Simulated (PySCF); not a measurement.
**C$_{3}$H$_{11}$ClO$_{2}$Si$_{2}$: density, localisation and related maps**

Input

```
{"job": {"kind": "nmr", "xc": "PBE0", "basis": "pcSseg-1"}, "charge": 0, "multiplicity": 1}
C     -2.247773    -0.734688     0.994833
C     -0.913460    -0.051691     0.712754
C     -1.061876     1.464502     0.631593
O     -0.420096    -0.534439    -0.513619
Si     1.074100    -1.029888    -0.902785
O      1.027363    -1.251608    -2.507946
Si     2.707947     0.566327    -0.668754
Cl     3.035016     0.943506     1.307986
H     -2.650618    -0.394940     1.944660
H     -2.954731    -0.502152     0.202318
H     -2.110299    -1.812451     1.032066
H     -0.204398    -0.300842     1.513807
H     -1.470041     1.850889     1.561173
H     -1.728743     1.724443    -0.187116
H     -0.092528     1.924181     0.453423
H      1.315332    -2.314023    -0.221207
H      0.246220    -1.611335    -2.920977
H      4.013721     0.176900    -1.208862
H      2.425062     1.896560    -1.230809
```

Launched as:

```sh
OMP_NUM_THREADS=1 python probes_run.py task.json out
```

Geometry: GFN2-xTB.

Theory: PBE0/pcSseg-1, SCF density, gas phase, non-relativistic in PySCF 2.14.0.

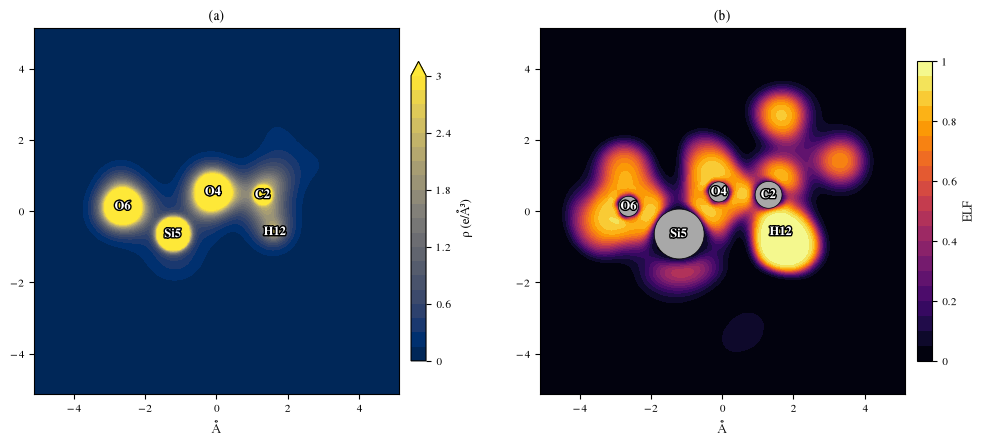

Figure 1. (a) total electron density; (b) electron localisation function on the plane of atoms O4, Si5 and O6. Grey discs cover the atomic cores in the ELF map.

Q: Interpret the plot.

A:
- Atoms in the plane: C, O, Si and H.
- C–O (1.41 Å): ρ is about 2 e/Å³ halfway, with its minimum of 1.7 e/Å³ about 0.5 Å from C; the ELF peaks at about 0.90 between the atoms, as expected for a polar covalent bond.
- Si–O (1.62 Å): ρ is about 1.2 e/Å³ halfway; the ELF peaks at about 0.85 between the atoms: a short, strongly polar bond.
- C–H (1.10 Å): the density is about 2 e/Å³ at the midpoint; the ELF climbs to about 1 towards the hydrogen, as it does in any bond to H; an ordinary covalent bond to hydrogen.
- The ELF also peaks beside O6 and O4, away from the bonds: lone-pair regions.

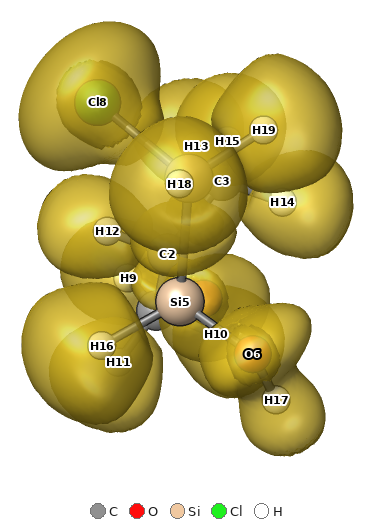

Figure 2. Isosurface of the electron localisation function at 0.75 (yellow), seen at an oblique angle. Core shells and regions of very low density are left out.

Q: What do the ELF domains correspond to?

A: At this value the surface marks out two regions between bonded C–C atoms (shared pairs), one region between bonded Si–Si atoms (shared pairs), ten regions around hydrogen nuclei, one region on Cl in which the atom's valence shell and bonds are merged, one region on O in which the atom's valence shell and bonds are merged and one joined region spread over several atoms (H, O), in which their bonds and any lone pairs are merged. Along the contacts the grid gives the following. C–C (1.53 Å): the ELF peaks at about 0.95 between the atoms; a covalent bond.

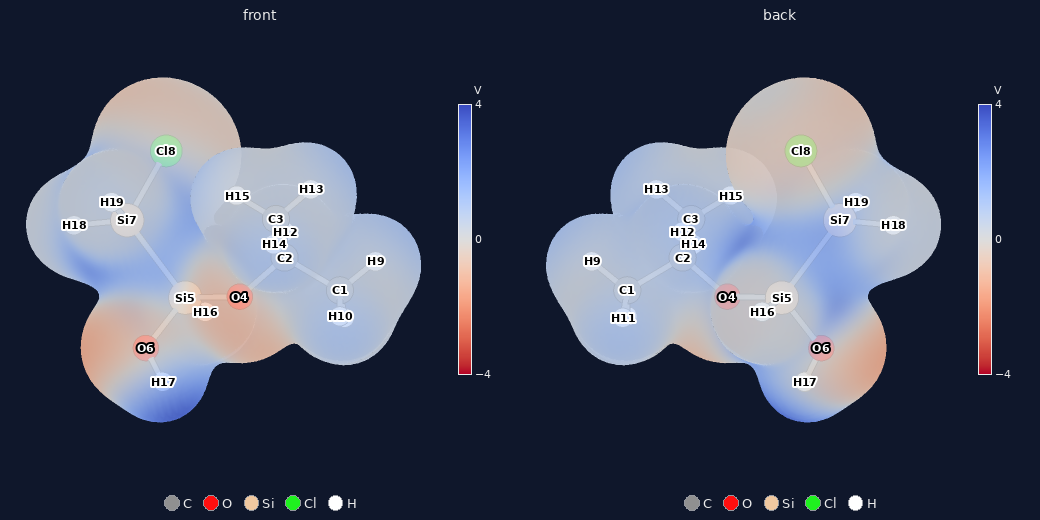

Figure 3. The molecular electrostatic potential painted on the density surface at 0.004 e/bohr³, seen from the front and from behind; red is negative and blue positive.

Q: Which sites attract a positive test charge, and which a negative one?

A: A positive charge is drawn to the negative regions and a negative charge to the positive ones. The most negative region (about −1.3 V) lies over O6, the most positive (about +3.2 V) over H17. O6 is a likely acceptor of a hydrogen bond.

Q: How polar is the molecule by this calculation?

A: Its dipole moment is 2.30 D.

The PBE0/pcSseg-1 NMR shielding run behind this (19 atoms in its input) needed 71 s of wall time on one thread of Arm Neoverse V1, with a peak memory of 0.93 GiB. The host was shared, so the time is rough.
